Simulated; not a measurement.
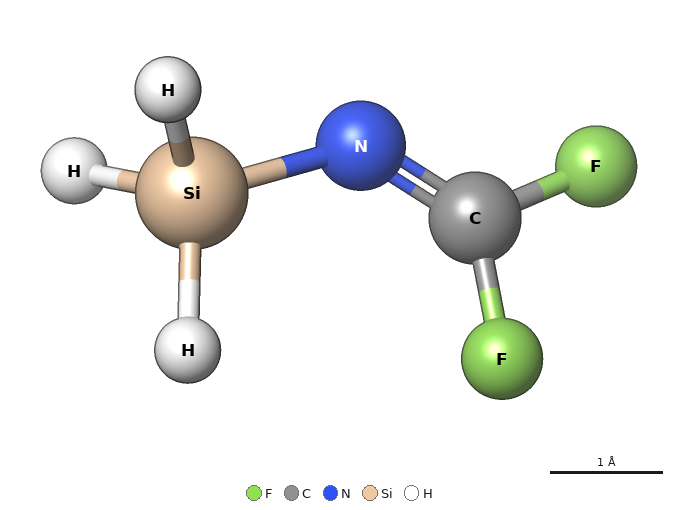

Starting geometry of the run.

The calculation was set up as follows.

```yaml
crystal:
  periodic: [false, false, false]
  atoms:
    - {symbol: F, position_ang: [2.154357, -1.432150, 0.932017]}
    - {symbol: C, position_ang: [0.973364, -0.966144, 0.602232]}
    - {symbol: F, position_ang: [0.076231, -1.822103, 1.064350]}
    - {symbol: N, position_ang: [0.782489, 0.072370, -0.017581]}
    - {symbol: Si, position_ang: [-0.679019, 0.844396, -0.540437]}
    - {symbol: H, position_ang: [-0.704054, 2.192676, 0.073021]}
    - {symbol: H, position_ang: [-0.608442, 0.959196, -2.015800]}
    - {symbol: H, position_ang: [-1.902826, 0.094658, -0.153803]}
basis:
  gaussian: {orbitals: "6-31G*"}
hamiltonian: {xc: {name: PBE}}
md: {timestep: 2 fs, n_steps: 30, ensemble: nvt_langevin, temperature: 300, initial_velocities: maxwell_boltzmann, friction: 0.01, seed: 447}
```

It was started with:

```sh
dft run in.yaml --threads 2 --pin off --events-out ev --progress --plain --max-ram 4352MiB
```

What the program printed (its end):

```
mean field -15873.88671916 eV, -583.3545772222 hartree, gradient 2.2e-5 eV, S^2 0.000000; 1 other end points of the search recorded, 0 dependent functions left out
the calculation of the forces begins
reference -15873.88674735 eV, -583.3545782581 hartree; 24, 24 occupied and 61, 61 virtual orbitals, 933 factors
md step    30: t =    60.00 fs  T =   251.9 K  F+E_penalty+E_count = -15873.88671916 eV  E_kin = 0.260488 eV  (29 SCF iters)
Total energy: -15873.88674735 eV, -583.3545782581 hartree
Atom 0 at     2.109992    -1.521658     0.905794 Å, force     0.468226    -0.373896     0.580889 eV/Å
Atom 1 at     0.937625    -0.998328     0.627866 Å, force    -0.845133    -0.202887    -1.667833 eV/Å
Atom 2 at    -0.032858    -1.769810     1.172759 Å, force     0.367938     0.317282     0.396474 eV/Å
Atom 3 at     0.785298    -0.103388    -0.238681 Å, force     0.164119     0.670667     1.211265 eV/Å
Atom 4 at    -0.565932     0.949995    -0.588896 Å, force    -0.584955    -1.098936    -0.705422 eV/Å
Atom 5 at    -0.532207     2.320015    -0.121206 Å, force     0.633383     0.890571     0.483691 eV/Å
Atom 6 at    -0.515879     0.986678    -2.076885 Å, force    -0.272857     0.052100    -0.139396 eV/Å
Atom 7 at    -1.900199     0.503952    -0.044187 Å, force     0.069281    -0.254901    -0.159667 eV/Å
Dipole moment:    -0.090039     0.011061     0.123741 e Å
```

The run converged.

Time and hardware: the run behind this (8 atoms in its input) took 40 s of wall time on 2 threads of Arm Neoverse V1. The host was shared with other jobs. The program was a development build.
